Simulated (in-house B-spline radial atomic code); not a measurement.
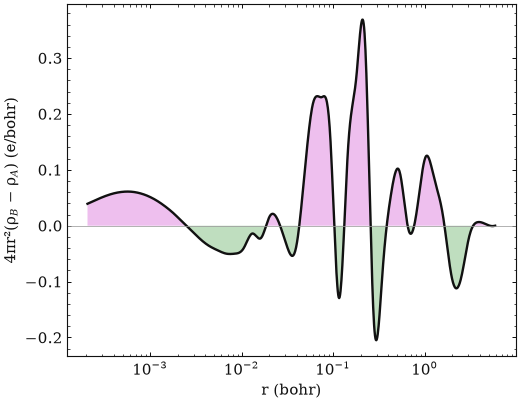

Bk²⁺ (Z = 97, 95 electrons) in [Rn] 5f9 (high spin) was computed by two methods: OLYP; SCAN. Both runs are scalar-relativistic, spin-polarised and spherical. Computed with an in-house B-spline radial code.

The plot shows the radial density of run B less that of run A; on the logarithmic r axis, areas aren't charges.

A is SCAN and B is OLYP.

### Where does the charge move between the methods?

B holds 0.12 electrons more than A where the difference is positive (most at r = 0.21 bohr) and as many fewer where it is negative (most at r = 0.30 bohr), out of 95 electrons.

Timing: of two timed runs behind this, the shorter needed 0.57 s of wall time and the longer 0.9 s, on one thread (processor not recorded).
